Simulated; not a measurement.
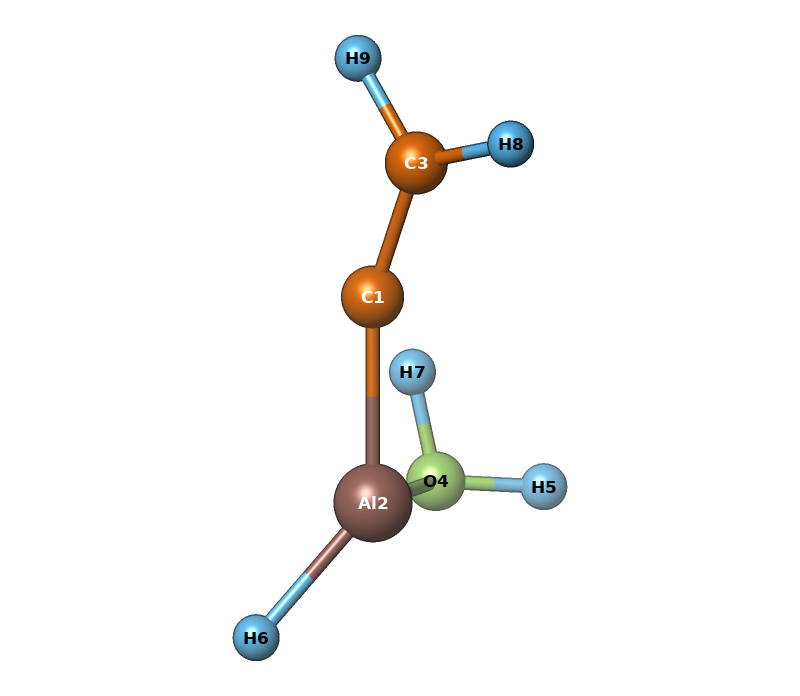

O4 lies behind Al2. The molecule seen a little off the Al2–O4 bond, Al2 in front. Distant atoms are faded towards the background colour. The computed structure is the end point of a PBE-D4/def2-SVP optimisation. No frequency run is at hand to confirm it as a minimum.

Q: What is the torsion angle C1–Al2–O4–H5? The sign is positive where the front bond must turn clockwise to cover the back bond.

A: 94°, about perpendicular.

Run time: the run behind this (9 atoms in its input) took 51 s on 2 threads of Intel Xeon Platinum 8488C. The host was shared with other jobs. The program was a development build.
